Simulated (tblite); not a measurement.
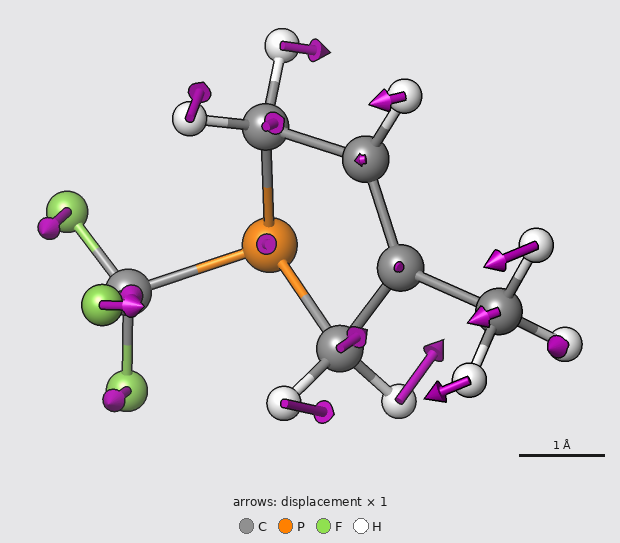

A relaxation of C6H8F3P. The starting structure is drawn; purple arrows show the displacements, at their true length. The two geometries are superimposed by the best rigid fit.

Style: ball-and-stick. Shown from a free direction.

The calculation used GFN2-xTB geometry optimisation, gas phase in tblite. 

### What happened in the run?

The largest move after the best rigid fit is that of an H atom, 1.05 Å. Largest moves by element: H 1.05 Å, F 0.97 Å, C 0.60 Å, P 0.33 Å. Some distances before and after: C–P 1.761 → 1.897 Å, C–P 1.815 → 1.860 Å, C–C 1.345 → 1.323 Å, C–C 1.490 → 1.509 Å. Bond angles that change, for instance: C–C–P 98.1° → 106.8°, P–C–F 107.8° → 116.1°, C–C–P 98.1° → 106.2°. Among other motions, torsion angles change about C–P by about 40°, C–P by about 40°, C–C by about 25°. The energy falls by 21.5 kcal/mol in 79 geometry steps. Cost: 0.64 s on 1 thread of Arm Neoverse V1 (shared host).
